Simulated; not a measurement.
## What a change does: geometry relaxation on MgTe2

System: MgTe2, multiplicity 3.
Method of run A: UKS PBE-D4/def2-TZVP.

The geometry: PBE-D4/def2-TZVP start. Text and figures count atoms from 1; the logs count them from 0 in places.

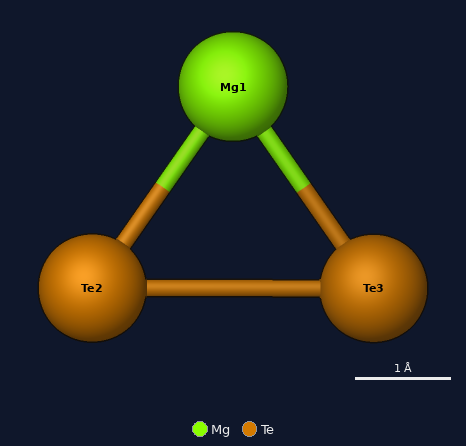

Fig. 1: The starting structure (ball-and-stick view, seen on its broad side; atoms are numbered from 1 in the order of the input). Sticks mark near contacts. Bond lengths as drawn: Mg–Te 2.59 Å and Te–Te 2.97 Å.

## Input, run A
```yaml
crystal:
  periodic: [false, false, false]
  atoms:
    - {symbol: Mg, position_ang: [1.186589, -0.409783, 0.653903]}
    - {symbol: Te, position_ang: [-0.513204, -0.982236, -1.216382]}
    - {symbol: Te, position_ang: [-0.673384, 1.392010, 0.562479]}
basis:
  gaussian: {orbitals: def2-TZVP}
magnetization: {spin_polarized: true, initial_magnetization: 2}
hamiltonian: {xc: pbe, dispersion: d4}
scf: {lower_state_search: "off"}
output: {orbitals: {seedname: orbitals}}
relax: {f_tol: 0.02, max_steps: 100}
```

Launched with:
```bash
dft run in.yaml --threads 4 --pin off --events-out ev --progress --plain --max-ram 3916MiB
```

Hardware: 4 threads of Arm Neoverse V2, 23 GiB of memory available, shared host.

## Output, shortened to warnings, some set-up lines, iterations and results (run A)
```
[...]
mean field evaluation 1: about -20025.8679 eV, gradient 1.6e1 eV
mean field evaluation 2: about -20005.1901 eV, gradient 5.3e1 eV
mean field evaluation 4: about -20028.3841 eV, gradient 6.0e0 eV
mean field evaluation 8: about -20027.3350 eV, gradient 9.0e0 eV
mean field evaluation 16: about -20028.4338 eV, gradient 5.3e-1 eV
relax step   1: F+E_penalty+E_count = -20028.55228661 eV  Δ(F+E_penalty+E_count) = +0.000e0 eV  max|allowed force component| = 1.655e0 eV/Å  Δτ_max = 0.0000 Å  (67 SCF iters, …
mean field evaluation 32: about -20028.9375 eV, gradient 2.6e-6 eV
relax step   2: F+E_penalty+E_count = -20029.05698912 eV  Δ(F+E_penalty+E_count) = -5.047e-1 eV  max|allowed force component| = 7.756e-1 eV/Å  Δτ_max = 0.1942 Å  (33 SCF …
relax step   3: F+E_penalty+E_count = -20029.10604099 eV  Δ(F+E_penalty+E_count) = -4.905e-2 eV  max|allowed force component| = 2.060e-1 eV/Å  Δτ_max = 0.0570 Å  (23 SCF …
relax step   4: F+E_penalty+E_count = -20029.10937644 eV  Δ(F+E_penalty+E_count) = -3.335e-3 eV  max|allowed force component| = 1.490e-2 eV/Å  Δτ_max = 0.0145 Å  (23 SCF …
Total energy: -20029.10941086 eV, -736.0561946312 hartree
Atom 0 at     1.393404    -0.483618     0.765932 Å, force    -0.014019     0.009590    -0.003902 eV/Å
Atom 1 at    -0.623459    -0.839865    -1.193166 Å, force     0.001761     0.005305     0.005732 eV/Å
Atom 2 at    -0.769944     1.323474     0.427234 Å, force     0.012258    -0.014895    -0.001830 eV/Å
Dipole moment:     0.239629    -0.083645     0.131337 e Å
Checks for a lower state left out: stability, starts, cluster_reference, orbital_swaps, neighbouring_geometries, increment
```

The input of run B differs as follows (lines with − go, lines with + come):
```diff
-magnetization: {spin_polarized: true, initial_magnetization: 2}
+total_charge: 1
+magnetization: {spin_polarized: true, initial_magnetization: 1}
```

How does run B compare with run A?

The two differ by one electron: with each relaxed, removing it changes the energy by 6.64 eV. The HOMO goes from −4.39 to −9.84 eV. The LUMO goes from −4.48 to −9.08 eV. Where the LUMO lies below the HOMO, the two belong to different spins, or the levels aren't filled from the bottom.

## Output, shortened to warnings, some set-up lines, iterations and results (run B)
```
[...]
mean field evaluation 1: about -20019.0862 eV, gradient 2.3e1 eV
mean field evaluation 2: about -20003.5508 eV, gradient 5.1e1 eV
mean field evaluation 4: about -20022.4076 eV, gradient 4.0e0 eV
mean field evaluation 8: about -20022.4671 eV, gradient 6.1e-2 eV
mean field evaluation 16: about -20022.2109 eV, gradient 3.0e-3 eV
relax step   1: F+E_penalty+E_count = -20022.32143141 eV  Δ(F+E_penalty+E_count) = +0.000e0 eV  max|allowed force component| = 7.843e-1 eV/Å  Δτ_max = 0.0000 Å  (22 SCF …
mean field evaluation 32: about -20022.1872 eV, gradient 2.6e-6 eV
relax step   2: F+E_penalty+E_count = -20022.29917216 eV  Δ(F+E_penalty+E_count) = +2.226e-2 eV  max|allowed force component| = 1.677e0 eV/Å  Δτ_max = 0.1948 Å  (27 SCF …
relax step   3: F+E_penalty+E_count = -20022.46655091 eV  Δ(F+E_penalty+E_count) = -1.451e-1 eV  max|allowed force component| = 1.753e-1 eV/Å  Δτ_max = 0.0950 Å  (25 SCF …
relax step   4: F+E_penalty+E_count = -20022.46966746 eV  Δ(F+E_penalty+E_count) = -3.117e-3 eV  max|allowed force component| = 1.557e-2 eV/Å  Δτ_max = 0.0184 Å  (23 SCF …
Total energy: -20022.46970555 eV, -735.8121899614 hartree
Atom 0 at     1.265044    -0.436909     0.697111 Å, force    -0.000877     0.000293    -0.000491 eV/Å
Atom 1 at    -0.557532    -0.892693    -1.181039 Å, force     0.001488    -0.015574    -0.011306 eV/Å
Atom 2 at    -0.707510     1.329594     0.483928 Å, force    -0.000611     0.015281     0.011797 eV/Å
Dipole moment:     1.386057    -0.478701     0.763796 e Å
Checks for a lower state left out: stability, starts, cluster_reference, orbital_swaps, neighbouring_geometries, increment
```

## The two runs side by side

| quantity | run A | run B |
| --- | --- | --- |
| outcome | converged | converged |
| total energy (hartree) | −736.056195 | −735.812190 |
| HOMO (eV) | −4.39 | −9.84 |
| LUMO (eV) | −4.48 | −9.08 |
| dipole moment (D) | 1.37 | – |
| ⟨S²⟩ | 2.003 | 0.754 |
| largest force (eV/Å) | 0.019 | 0.019 |
| basis functions | 132 | 132 |
| wall time (shared host) | 5 s | 4.5 s |
